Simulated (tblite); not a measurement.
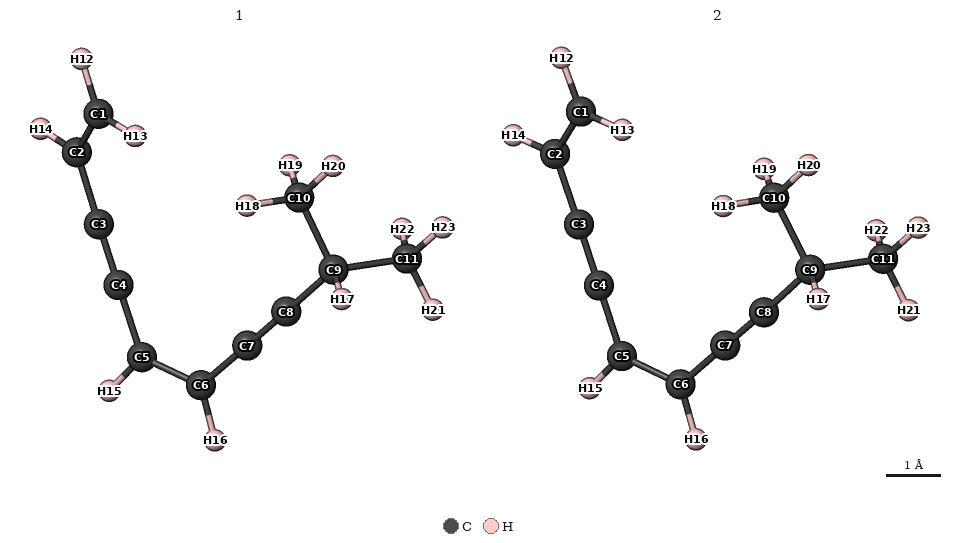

Two geometries of C$_{11}$H$_{12}$, drawn at one scale. One is the start of a relaxation, the other its converged end. A ball-and-stick model, seen at a tilt.

All numbers below come from GFN2-xTB geometry optimisation, gas phase in tblite. 

> Which one is relaxed?

Structure 2 is the relaxed one. The energy falls by 0.073 eV in 74 geometry steps. The largest move after the best rigid fit is that of H13, 0.22 Å. Largest moves by element: H 0.22 Å, C 0.10 Å. Near-neighbour distances that change, for instance: C4–C5 1.427 → 1.400 Å, C8–C9 1.468 → 1.451 Å, C1–H13 1.092 → 1.077 Å, C2–C3 1.417 → 1.404 Å. Cost: 0.93 s on 2 threads of Intel(R) Xeon(R) Platinum 8259CL CPU @ 2.50GHz, on a shared host.
